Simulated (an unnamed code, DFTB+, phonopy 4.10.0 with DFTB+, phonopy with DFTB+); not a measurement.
# CsNa (Pm-3m): a ladder of cost for phonons, part 2 of 3

Wanted: phonons of CsNa (Pm-3m) from tight binding beside DFT.

unnamed code; DFT PBE, scalar-relativistic, plane waves, PAW (first level; the others are named where they enter).

So far. Step 4 (Relaxation): Little changed from the start: no atom moved by 0.005 Å and no cell edge by 0.1 %. Step 5 (Tight relaxation): The pressure is down to 1.2e-4 GPa, small enough for phonons.

The structure was built from a prototype and need not be the compound's stable phase.

### Step 6. Linear response in the unnamed code

Linear response needs no supercell and no finite shift, so it serves as the reference.

Contents of input.yaml:

```yaml
crystal:
  lattice:
    - [5.2006766095, 0.0, 0.0]
    - [0.0, 5.2006766095, 0.0]
    - [0.0, 0.0, 5.2006766095]
  atoms:
    - { symbol: Cs, position: [0.0, 0.0, 0.0] }
    - { symbol: Na, position: [0.5, 0.5, 0.5] }
kpoints:
  mp_grid: { grid: [8, 8, 8] }
hamiltonian:
  xc: pbe
scf:
  occupations: { method: methfessel_paxton, width: 0.15 }
output:
  eigenvalues: true
phonons:
  method: dfpt
  qmesh: [2, 2, 2]
  temperatures: { t_max: 1000, t_step: 50 }
  qpath:
    path:
      - [[0.0, 0.0, 0.0], [0.0, 0.5, 0.0], [0.5, 0.5, 0.0], [0.0, 0.0, 0.0], [0.5, 0.5, 0.5], [0.0, 0.5, 0.0]]
      - [[0.5, 0.5, 0.5], [0.5, 0.5, 0.0]]
    npoints: 12
```

Started as:

```bash
dft run input.yaml --threads 2 --pin off --max-ram 5120MiB --backend cpu --events-out ev --progress --plain --runs-dir out
```

Numbers of over 12 decimals in the logs are rounded to 6 here.

The program printed:

```text
[...]
Crystal: 2 atoms, lattice volume = 140.663 Å³
Basis set: ecut = 420 eV, 2777 PW (Γ), exchange–correlation on 72×72×72 points (8 copies of the dense FFT grid, shifted against one another)
Bands: 13, of which v1, the nominal top of the filled ones, is band 9 counted from 1 (8 counted from 0)
Symmetry: 48 space group operations
k-points: 35 of 512
[...]
SCF iter   1: F=—  HF=-7157.147375 eV  |F-HF|=—  |Δ(HF+E_count)|=         —  Δρ=1.83e-3  dr2=2.29e-2  ethr=1.77e-3  ⟨swp⟩=6.3  Hψ=2859  notcnv=0
[...]
SCF iter  10: F=-7157.139859 eV  HF=-7157.139859 eV  |F-HF|=1.82e-12  |Δ(HF+E_count)|=  7.19e-11  S|Δr|=    0.00e0  Δρ=3.09e-8  dr2=2.20e-12  ethr=1.00e-12  ⟨swp⟩=6.3  Hψ=1987  notcnv=0
SCF 1 converged in 10 iterations: F = -7157.139859 eV  dr2 = 2.20e-12
[...]
SCF iter   1: F=—  HF=-7157.139859 eV  |F-HF|=—  |Δ(HF+E_count)|=         —  Δρ=1.92e-7  dr2=5.22e-11  ethr=2.39e-8  ⟨swp⟩=3.5  Hψ=4417  notcnv=0
eigensolver tolerance schedule: the retry pair's looser diagonalisation over-reported the residual by 82430.08 of it (diagonalisation noise at 1.75 of the residual, at the tolerance the schedule requests for it); recorded, not acted on — ethr = c·dr2/N_el stays at c = 1.0e-1
[...]
SCF iter   2: F=—  HF=-7157.139859 eV  |F-HF|=—  |Δ(HF+E_count)|=   2.61e-7  S|Δr|=    0.00e0  Δρ=1.11e-7  dr2=8.59e-12  ethr=1.00e-12  ⟨swp⟩=3.5  Hψ=2202  notcnv=0
SCF iter   3: F=-7157.139859 eV  HF=-7157.139859 eV  |F-HF|=1.82e-12  |Δ(HF+E_count)|=  3.64e-12  S|Δr|=    0.00e0  Δρ=6.46e-8  dr2=3.44e-12  ethr=1.00e-12  ⟨swp⟩=1.0  Hψ=1050  notcnv=0
SCF 2 converged in 3 iterations: F = -7157.139859 eV  dr2 = 3.44e-12
phonons: the bands overlap, so this run is a metal and interpolates without the dipole-dipole term. If the crystal is really an insulator or semiconductor, its LO-TO splitting is missing
NSCF: frozen V_eff on 35 k-points
[...]
DFPT response loops at q = (0, 0, 0) (fractional): preconditioner auto → Kerker (q_TF=auto, 1.937 Å⁻¹) (partly filled bands, converged f_vac=0.000); β = 1.00, the filter's whole step (`scf.mixing.beta` (0.50) is not read by the response loops under this deck's `scf.mixing.preconditioner`; to damp them name `kerker` or `kerker_dos`, under which they read `scf.mixing.beta`, and type it under 1.00, their step now; both keys bind the ground state too); Broyden in place of MSR1
[...]
SCF converged after 10 iterations
[...]
Free energy (F): -7157.139859 eV
[...]
Internal energy: -7157.140423 eV  (E = F + TS)
E sigma→0 (E₀):  -7157.140000 eV
Entropy (-TS):   0.000564 eV (0.282 meV/atom)
Fermi energy:    2.212635 eV
[...]
--- Band table (eV; the first three rows and the last of 35) ---
  k-point 0: bands = [... 5 lower, -7.9791, -7.9791, -7.9791, 0.1352, 3.7562, 3.7562, 5.8625, 5.8625]
  k-point 1: bands = [... 5 lower, -7.9979, -7.9774, -7.9774, 0.2475, 3.6489, 3.8198, 5.5793, 5.5793]
  k-point 2: bands = [... 5 lower, -8.0425, -7.9735, -7.9735, 0.5708, 3.1781, 3.9976, 5.1867, 5.1867]
  k-point 34: bands = [... 5 lower, -8.0699, -8.0699, -8.0699, 2.9125, 2.9125, 2.9125, 3.7850, 5.4636]
--- Phonons (Γ-DFPT): 2 representative perturbations + reference (Σ response iterations 6) ---
  ASR residual: 2.232e-5 → 0.000e0 eV/Å²; symmetrization residual: 8.976e-6 eV/Å²
  ASR residual per site (eV/Å²): 7.71e-6 2.23e-5
  Γ frequencies (cm⁻¹): 0.00 0.00 0.00 75.52 75.52 75.52
--- Phonons (arbitrary-q DFPT): 4 irreducible q on the 2×2×2 mesh ---
  q = [0.0000, 0.0000, 0.0000] (star 1, of the zone-centre solve; hermiticity 4.37e-5, symmetrization 3.70e-12): 0.00 0.00 0.00 75.52 75.52 75.52
  q = [0.0000, 0.0000, -0.5000] (star 3, 4 solved perturbations in 400 linear systems a pass and spin channel, the states on 125 of 512 k-point pairs; hermiticity 5.65e-8, symmetrization 2.83e-8): 27.32 27.32 37.85 47.46 69.42 69.42
[...]
q = [-0.5000, -0.5000, -0.5000] (star 1, 2 solved perturbations on 75 of 512 k-point pairs; hermiticity 4.83e-9, symmetrization 2.41e-9): 40.44 40.44 40.44 56.96 56.96 56.96
  sum rule: each row above includes the acoustic sum rule's correction from the zone centre's row sums; it moved no ω² by more than (0.51 cm⁻¹)²
  mesh force constants: q→R imaginary residual 2.28e-17; ASR residual 2.232e-5 → 0.000e0 eV/Å²; symmetrization residual 4.441e-16 eV/Å²
  interpolated dispersion: 74 rows × 6 modes
  density of states and harmonic sums: on the 12×12×12 q-mesh, interpolated from the force constants of a 2×2×2 supercell (no non-analytic term)
  largest difference from the sums on the solved wave vectors: F 1.04e-1 eV, S 1.36e-4 and C_V 3.22e-5 eV/K
  zero-point energy: 0.016769 eV/cell   skipped modes (ω ≤ 0): 3   left out of the sums: 2.89e-4 of the cell's modes: C_V's classical limit lies that fraction below 3 k_B per atom; for a crystal, a wire or a layer, F and S can be off by more, and a phonons.interpolated_qmesh denser along its periods is the remedy for the sampling
```

It took 90 s on 2 threads of Intel Xeon Platinum 8259CL at 2.50GHz (Skylake/Cascade Lake), shared host; peak memory 0.99 GiB; 3 min of CPU time.

Numbers from this step:

- sum-rule residual before enforcement: 2.23e-5 eV/Å²
- lowest frequency on the path: 0 cm⁻¹
- share of modes beyond 3i cm⁻¹ on the dense interpolated mesh: 0
- mean frequency: 45.1 cm⁻¹
- Debye temperature (second moment): 93 K
- logarithmic mean frequency: 38.3 cm⁻¹
- highest optical zone-centre mode (no LO-TO term): 75.52 cm⁻¹
- lowest optical zone-centre mode: 75.52 cm⁻¹
- lowest mode on the q mesh (acoustic ones at the zone centre apart): 9.42 cm⁻¹
- zero-point energy per atom: 8.38 meV
- heat capacity at 300 K: 24.82 J/(mol atoms K)
- vibrational entropy at 300 K: 67.23 J/(mol atoms K)

Frequencies (cm⁻¹) at each irreducible wavevector; negative means imaginary. Frequencies by wavevector:

```tsv
q (fractions)	star	mode 1	mode 2	mode 3	mode 4	mode 5	mode 6
0 0 0	1	0	0	0	75.52	75.52	75.52
0 0 -0.5	3	27.32	27.32	37.85	47.46	69.42	69.42
0 -0.5 -0.5	3	9.42	9.42	24.36	66.22	66.22	73.55
-0.5 -0.5 -0.5	1	40.44	40.44	40.44	56.96	56.96	56.96
```

No LO-TO term; unit eigenvectors of the mass-weighted matrix. The modes at Γ (shares of kinetic energy by element, %):

```tsv
mode	frequency (cm⁻¹)	symmetry	Cs %	Na %
1	0.0	T1u	85	15
2	0.0	T1u	85	15
3	0.0	T1u	85	15
4	75.5	T1u	15	85
5	75.5	T1u	15	85
6	75.5	T1u	15	85
```

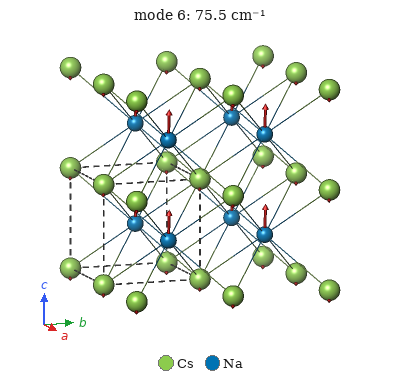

Displacement patterns of mode 6 at Γ; arrows are exaggerated. 2×2×2 cells are drawn. Some periodic images of atoms are drawn too.

The lowest mode on the 2×2×2 mesh, acoustic ones at Γ apart, lies at 9 cm⁻¹.

### Step 7. The level's own cell, DFTB+ GFN1-xTB

A level has its own equilibrium cell, which is sought here; levels that aren't relaxed below take the first one's cell. Extended tight binding keeps a minimal basis and fitted matrix elements, to save cost against DFT; its parameters were fitted to molecules.

This step: GFN1-xTB tight binding, periodic (DFTB+ 25.1).

Contents of relax.py:

```python
import os
import numpy as np
from ase.io import read, write
from ase.units import Rydberg
from ase.calculators.dftb import Dftb
from ase.constraints import FixSymmetry
from ase.optimize import BFGS
from ase.filters import FrechetCellFilter

def calculator(label):
    return Dftb(label=label, directory=label, kpts={'size': (8, 8, 8), 'gamma': True}, Hamiltonian_='xTB', Hamiltonian_Method='GFN1-xTB', Hamiltonian_SCCTolerance=1e-8, Hamiltonian_MaxSCCIterations=200, Hamiltonian_Filling='Fermi { Temperature [K] = 1160 }', Hamiltonian_Mixer='Broyden { MixingParameter = 0.1 }')

atoms = read('POSCAR')
atoms.set_constraint(FixSymmetry(atoms))
atoms.calc = calculator('relax')
opt = BFGS(FrechetCellFilter(atoms), trajectory='relax.traj')
if not opt.run(fmax=0.002, steps=60):
    raise RuntimeError('relaxation not converged')
print('cell', atoms.cell.cellpar().round(4), 'volume per atom', round(atoms.get_volume() / len(atoms), 4))
atoms.set_constraint()
if not os.environ.get('OMPI_COMM_WORLD_RANK', '0').strip('0'):
    write('POSCAR_relaxed', atoms, format='vasp', direct=True, parallel=False)
```

Contents of POSCAR:

```
Cs Na
 1.0000000000000000
     5.2006766094936490    0.0000000000000000   -0.0000000000000000
     0.0000000000000000    5.2006766094936490    0.0000000000000000
    -0.0000000000000000    0.0000000000000000    5.2006766094936490
 Cs  Na 
   1   1
Direct
 -0.0000000000000000 -0.0000000000000000  0.0000000000000000
  0.4999999999999999  0.4999999999999999  0.4999999999999999
```

Started as:

```bash
OMP_NUM_THREADS=2 python relax.py
```

The program printed:

```text
[clock times left out]
Step          Energy          fmax
BFGS:    0      -18.590286        1.373826
BFGS:    1      -18.644599        0.546059
BFGS:    2      -18.659185        0.279538
[...]
BFGS:    7      -18.704881        0.009220
BFGS:    8      -18.704930        0.000272
cell [ 5.5525  5.5525  5.5525 90.     90.     90.    ] volume per atom 85.5908
```

Step by step:

```tsv
step	energy less that of the first step (eV)	volume (Å³)
1	0.0000	140.66
2	-0.0543	144.87
3	-0.0689	147.71
4	-0.0790	150.75
5	-0.1125	174.23
6	-0.1122	166.88
7	-0.1147	170.51
8	-0.1146	171.47
9	-0.1146	171.18
```

```tsv
conventional cell, symmetrised	before	after	change
a (Å)	5.201	5.552	+6.8 %
b (Å)	5.201	5.552	+6.8 %
c (Å)	5.201	5.552	+6.8 %
volume (Å³/atom)	70.33	85.59	+21.7 %
```

The relaxed structure:

```cif
data_structure
_symmetry_space_group_name_H-M 'P 1'
_symmetry_Int_Tables_number 1
_cell_length_a 5.5525
_cell_length_b 5.5525
_cell_length_c 5.5525
_cell_angle_alpha 90.000
_cell_angle_beta 90.000
_cell_angle_gamma 90.000
_cell_volume 171.18
loop_
_atom_site_label
_atom_site_type_symbol
_atom_site_fract_x
_atom_site_fract_y
_atom_site_fract_z
_atom_site_occupancy
Cs1 Cs 0.00000 0.00000 0.00000 1
Na2 Na 0.50000 0.50000 0.50000 1
```

Worked out from the results:

```yaml
volume_per_atom: 85.59 Å³
```

Its volume is 21.7 % above that of the first level.

### Step 8. Forces on displaced supercells, DFTB+ GFN1-xTB (own cell)

Moving one atom of a 2×2×2 supercell by 0.03 Å and reading all forces gives a row of force constants; symmetry keeps the number of cells small.

Contents of forces.py:

```python
import os
import numpy as np
from ase.io import read, write
from ase.units import Rydberg
from ase.calculators.dftb import Dftb
from glob import glob

def calculator(label):
    return Dftb(label=label, directory=label, kpts={'size': (4, 4, 4), 'gamma': True}, Hamiltonian_='xTB', Hamiltonian_Method='GFN1-xTB', Hamiltonian_SCCTolerance=1e-8, Hamiltonian_MaxSCCIterations=200, Hamiltonian_Filling='Fermi { Temperature [K] = 1160 }', Hamiltonian_Mixer='Broyden { MixingParameter = 0.1 }')

forces = []
for name in sorted(glob('POSCAR-*')):
    atoms = read(name, format='vasp')
    atoms.calc = calculator(name.replace('POSCAR', 'disp'))
    forces.append(atoms.get_forces())
    print(name, 'energy', round(atoms.get_potential_energy(), 6), 'eV  largest force', round(float(abs(forces[-1]).max()), 5), 'eV/A', flush=True)
np.save('forces.npy', np.array(forces))
```

Contents of POSCAR:

```
Cs Na
 1.0000000000000000
     5.5524631999999992    0.0000000000000000    0.0000000000000000
     0.0000000000000000    5.5524631999999992    0.0000000000000000
     0.0000000000000000    0.0000000000000000    5.5524631999999992
 Cs  Na 
   1   1
Direct
  0.0000000000000000  0.0000000000000000  0.0000000000000000
  0.5000000000000000  0.5000000000000000  0.5000000000000000
```

Contents of displace.py:

```python
import phonopy
from phonopy.interface.calculator import read_crystal_structure, write_supercells_with_displacements
cell, info = read_crystal_structure('POSCAR', interface_mode='vasp')
ph = phonopy.Phonopy(cell, supercell_matrix=[2, 2, 2], primitive_matrix='P')
ph.generate_displacements(distance=0.03)
write_supercells_with_displacements('vasp', ph.supercell, ph.supercells_with_displacements)
ph.save('phonopy_disp.yaml')
print(len(ph.supercells_with_displacements), 'displaced supercells of', len(ph.supercell), 'atoms')
```

Started as:

```bash
python displace.py
OMP_NUM_THREADS=2 python forces.py
```

The program printed:

```text
POSCAR-001 energy -149.638922 eV  largest force 0.03446 eV/A
POSCAR-002 energy -149.638906 eV  largest force 0.03416 eV/A
```

The largest force component is 0.034 eV/Å.

### Step 9. From forces to phonons, DFTB+ GFN1-xTB (own cell)

Forces over shifts give the constants, symmetry fills in the rest, and the drift of the forces is removed so that the acoustic modes vanish at Γ. Only wavevectors that fit the supercell are exact.

Contents of phonons.py:

```python
import numpy as np
import phonopy

ph = phonopy.load('phonopy_disp.yaml', produce_fc=False, is_nac=False)
f = np.load('forces.npy')
ph.forces = f - f.mean(axis=1, keepdims=True)
ph.produce_force_constants()
ph.symmetrize_force_constants()
ph.run_mesh([2, 2, 2], is_gamma_center=True)
m = ph.get_mesh_dict()
for q, w, x in zip(m['qpoints'], m['weights'], m['frequencies']):
    print('q', np.round(q, 4), 'weight', w, 'THz', np.round(x, 3))
ph.run_mesh([15, 15, 15], is_gamma_center=True)
ph.run_thermal_properties(temperatures=[100, 300], cutoff_frequency=0.05)
for t, F, S, C in zip(*ph.thermal_properties.thermal_properties):
    print(f'T {t:.0f} K  F {F:.3f} kJ/mol  S {S:.3f} J/K/mol  Cv {C:.3f} J/K/mol')
```

Started as:

```bash
python phonons.py
```

The program printed:

```text
<dir> DeprecationWarning: get_mesh_dict() is deprecated. Use the mesh property to access the Mesh result object; its qpoints, weights, frequencies, eigenvectors, and group_velocities attributes replace the dict keys.
  m = ph.get_mesh_dict()
q [0. 0. 0.] weight 1 THz [-0.    -0.     0.     3.813  3.813  3.813]
q [-0.5  0.   0. ] weight 3 THz [1.157 1.476 1.476 3.446 3.523 3.523]
q [-0.5 -0.5  0. ] weight 3 THz [0.371 0.371 1.393 3.599 3.743 3.743]
q [-0.5 -0.5 -0.5] weight 1 THz [1.534 1.534 1.534 3.411 3.411 3.411]
T 100 K  F -0.128 kJ/mol  S 57.195 J/K/mol  Cv 43.394 J/K/mol
T 300 K  F -17.547 kJ/mol  S 108.622 J/K/mol  Cv 48.630 J/K/mol
```

Worked out from the results:

- share of modes beyond 3i cm⁻¹ on the dense interpolated mesh: 0.0075
- lowest frequency on the path: -12.37 cm⁻¹
- highest optical zone-centre mode (no LO-TO term): 127.2 cm⁻¹
- lowest optical zone-centre mode: 127.2 cm⁻¹
- lowest mode on the q mesh (acoustic ones at the zone centre apart): 12.37 cm⁻¹

No LO-TO term; unit eigenvectors of the mass-weighted matrix. Modes at Γ, with each element's share of the kinetic energy:

```tsv
mode	frequency (cm⁻¹)	symmetry	Cs %	Na %
1	0.0	T1u	85	15
2	0.0	T1u	85	15
3	0.0	T1u	85	15
4	127.2	T1u	15	85
5	127.2	T1u	15	85
6	127.2	T1u	15	85
```

Frequencies (cm⁻¹) at each irreducible wavevector; negative means imaginary. Frequencies by wavevector:

```tsv
q (fractions)	star	mode 1	mode 2	mode 3	mode 4	mode 5	mode 6
0 0 0	1	0	0	0	127.2	127.2	127.2
-0.5 0 0	3	38.6	49.22	49.22	115	117.5	117.5
-0.5 -0.5 0	3	12.37	12.37	46.45	120.1	124.9	124.9
-0.5 -0.5 -0.5	1	51.17	51.17	51.17	113.8	113.8	113.8
```

Phonopy, no LO-TO term. Phonon branches along the path, in cm⁻¹:

```tsv
point	branch 1	branch 2	branch 3	branch 4	branch 5	branch 6
Γ	0	0	0	127	127	127
X	39	49	49	115	118	118
M	12	12	46	120	125	125
Γ	0	0	0	127	127	127
R	51	51	51	114	114	114
X	39	49	49	115	118	118
jump to R	51	51	51	114	114	114
M	12	12	46	120	125	125
```

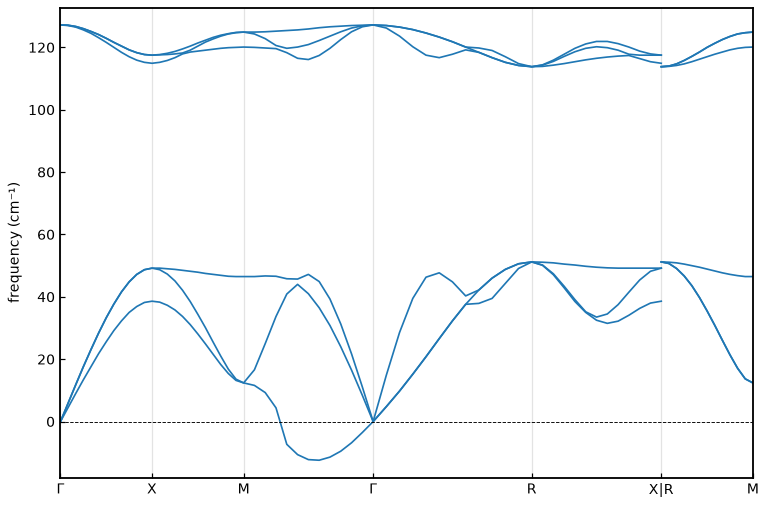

Phonon branches along the path.

The phonon density of states has structure finer than the step of the table below, so its rows give means over 10 cm⁻¹, whole bins alone (the curve runs from -21.9 to 141 cm⁻¹). Peaks (cm⁻¹: height): Cs 36.5: 0.0878, 46.8: 0.162, 122.6: 0.0244; Na 119.5: 0.306.

Phonopy on the run's constants, 11x11x11 mesh, Gaussian sigma 2.0 cm-1. Phonon density of states against wavenumber; means over each step; values in 1/cm⁻¹/cell:

```tsv
wavenumber (cm⁻¹)	Cs	Na
-10	0.00268	4.6e-4
0	0.00364	6.1e-4
10	0.0168	0.00274
20	0.0324	0.00463
30	0.0542	0.00594
40	0.0880	0.00505
50	0.0815	9.2e-4
60	8.0e-5	0
70	0	0
80	0	0
90	0	0
100	0	0
110	3.0e-4	0.0178
120	0.0159	0.234
130	0.00412	0.0278
```

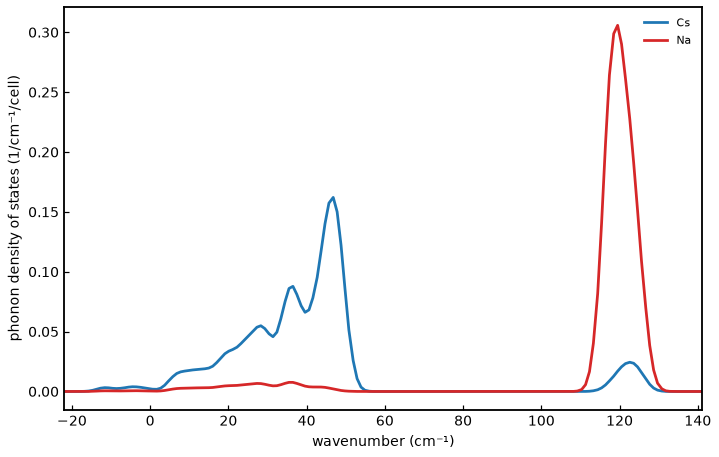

Phonon density of states, plotted against wavenumber.

The thermal lines of the log leave the imaginary modes out and are not taken as results.

The highest mode goes from 76 cm⁻¹ in the first level to 127 cm⁻¹, in a cell 21.7 % larger. Between the solved points the interpolation dips to 12i cm⁻¹, which a larger supercell would have to confirm.

### Step 10. Side by side: unnamed-code PBE and DFTB+ GFN1-xTB (own cell)

Modes are matched by rank at each shared wavevector, so modes of unlike symmetry can be paired where their order differs.

Numbers from this step:

```yaml
root_mean_square_difference: 42.22 cm⁻¹
largest_difference: 67.49 cm⁻¹
root_mean_square_difference_on_the_path: 39.4 cm⁻¹
largest_difference_on_the_path: 67.4 cm⁻¹
```

The 12 of 21 modes that differ most. Frequencies side by side:

```tsv
q (reciprocal lattice)	mode	unnamed-code PBE (cm⁻¹)	DFTB+ GFN1-xTB (own cell) (cm⁻¹)
0 0 0	4	75.52	127.2
0 0 0	5	75.52	127.2
0 0 0	6	75.52	127.2
0 0 -0.5	4	47.46	115
0 0 -0.5	5	69.42	117.5
0 0 -0.5	6	69.42	117.5
0 -0.5 -0.5	4	66.22	120.1
0 -0.5 -0.5	5	66.22	124.9
0 -0.5 -0.5	6	73.55	124.9
-0.5 -0.5 -0.5	4	56.96	113.8
-0.5 -0.5 -0.5	5	56.96	113.8
-0.5 -0.5 -0.5	6	56.96	113.8
```

Lines: unnamed-code PBE. The phonon branches at the labelled points (cm⁻¹):

```tsv
point	branch 1	branch 2	branch 3	branch 4	branch 5	branch 6
Γ	0	0	0	76	76	76
X	27	27	38	48	69	69
M	9	9	24	66	66	74
Γ	0	0	0	76	76	76
R	40	40	40	57	57	57
X	27	27	38	48	69	69
R	40	40	40	57	57	57
M	9	9	24	66	66	74
```

The same for DFTB+ GFN1-xTB (own cell):

```tsv
point	branch 1	branch 2	branch 3	branch 4	branch 5	branch 6
Γ	0	0	0	127	127	127
X	39	49	49	115	118	118
M	12	12	46	120	125	125
Γ	0	0	0	127	127	127
R	51	51	51	114	114	114
X	39	49	49	115	118	118
R	51	51	51	114	114	114
M	12	12	46	120	125	125
```

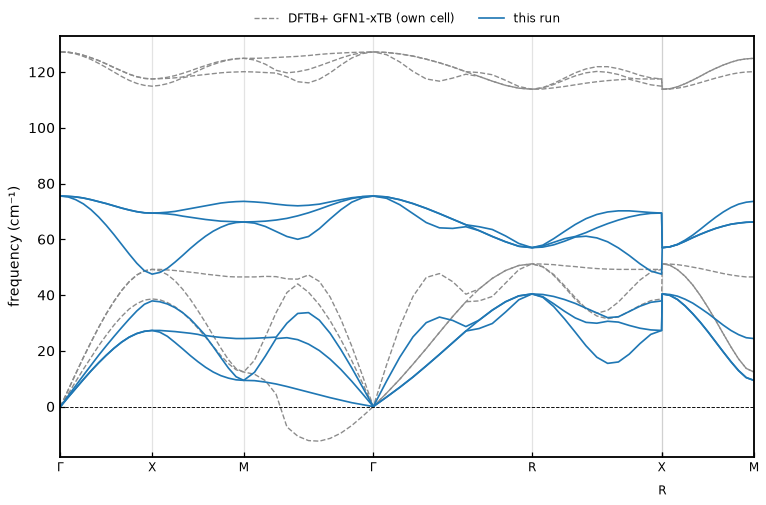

Phonon branches along the path; dashed: DFTB+ GFN1-xTB (own cell).

Differences on the mesh leave out the acoustic modes at Γ and count each listed wavevector once.

The largest difference on the solved modes is 67.5 cm⁻¹, 89 % of the first level's highest frequency, between 47 and 115 cm⁻¹ as paired by rank.

### Step 11. Forces on displaced supercells, DFTB+ GFN2-xTB

Extended tight binding keeps a minimal basis and fitted matrix elements, to save cost against DFT; its parameters were fitted to molecules.

This step: GFN2-xTB tight binding, periodic (DFTB+ 25.1).

forces.py: that of step 8 with these lines changed.

```diff
@@ -8,3 +8,3 @@
 def calculator(label):
-    return Dftb(label=label, directory=label, kpts={'size': (4, 4, 4), 'gamma': True}, Hamiltonian_='xTB', Hamiltonian_Method='GFN1-xTB', Hamiltonian_SCCTolerance=1e-8, Hamiltonian_MaxSCCIterations=200, Hamiltonian_Filling='Fermi { Temperature [K] = 1160 }', Hamiltonian_Mixer='Broyden { MixingParameter = 0.1 }')
+    return Dftb(label=label, directory=label, kpts={'size': (4, 4, 4), 'gamma': True}, Hamiltonian_='xTB', Hamiltonian_Method='GFN2-xTB', Hamiltonian_SCCTolerance=1e-8, Hamiltonian_MaxSCCIterations=200, Hamiltonian_Filling='Fermi { Temperature [K] = 1160 }', Hamiltonian_Mixer='Broyden { MixingParameter = 0.1 }')
```

Contents of POSCAR:

```
Cs Na
 1.0000000000000000
     5.2006766094936490    0.0000000000000000   -0.0000000000000000
     0.0000000000000000    5.2006766094936490    0.0000000000000000
    -0.0000000000000000    0.0000000000000000    5.2006766094936490
 Cs  Na 
   1   1
Direct
 -0.0000000000000000 -0.0000000000000000  0.0000000000000000
  0.4999999999999999  0.4999999999999999  0.4999999999999999
```

displace.py is that of step 8.

Started as:

```bash
python displace.py
OMP_NUM_THREADS=2 python forces.py
```

The program printed:

```text
POSCAR-001 energy -80.156342 eV  largest force 0.00576 eV/A
POSCAR-002 energy -80.156271 eV  largest force 0.00256 eV/A
```

The largest force components lie between 0.0026 and 0.0058 eV/Å; forces this small want a tight SCF.

[end of part 2 of 3]

[Host names and launcher messages were left out of these logs when they were recorded.]

[Logs are printed without paths, hosts, clocks, repeated set-up lines and the standing remarks that a program may print on its own settings, such as how far it seeks lower states.]

[Hosts, paths, dates, database ids (printed as entryN), source tags and the programs' standing remarks are cut or masked in the printed files.]
